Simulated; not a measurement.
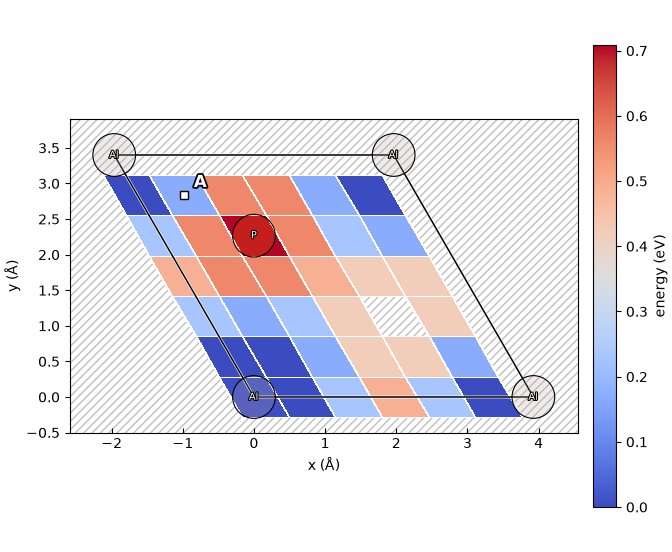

Cl on a two-dimensional sheet of AlP of the honeycomb type (2 atoms of substrate and one adsorbate in a 1 × 1 cell). Cl is moved over the surface cell; relaxed at each place: the height of the adsorbate's atoms; substrate rigid; the origin of the map has the adsorbate above Al1. Places are given modulo a cell vector. The map is drawn in real space over the plane of the surface. The scan uses a 6 × 6 grid; 9 points were computed and 26 follow by symmetry. At 1 point there is no value. Energies are in eV, from the lowest grid point. Energies and slopes of some neighbouring points disagree (a jump in structure or state, or too coarse a mesh). The magnetic moment jumps between some neighbouring points. With one adsorbate in each 1 × 1 cell, its nearest image is 3.9 Å away, so neighbouring adsorbates interact. All numbers below come from DFT PBE+D3(BJ), scalar-relativistic, plane waves, PAW. Settings: cutoff 420 eV, k-mesh 9×9×1, gaussian smearing 0.05 eV, spin-polarised.

The picture shows one coloured cell a grid point, labelled circles for the atoms of the top layer, the outline of one cell of the plane, hatched blanks where no value was computed, the point A.

Q: Which way does the force act at A, and how strong is it?

A: A, at (1/6, 5/6) of the cell vectors, is not a stationary point. The computed force is 0.77 eV/Å in the plane, pointing up and left in the picture (components −0.67 and 0.39 eV/Å).

PAW datasets: the set soft_1.

A run of the calculation behind this (3 atoms in its input) took 27 min on one thread of AMD EPYC 7571. Command: `dft run input.yaml --threads 1 --pin off --max-ram 3072MiB --backend cpu --events-out ev --progress --plain --runs-dir out`. The host was shared with other jobs. The program was a development build.
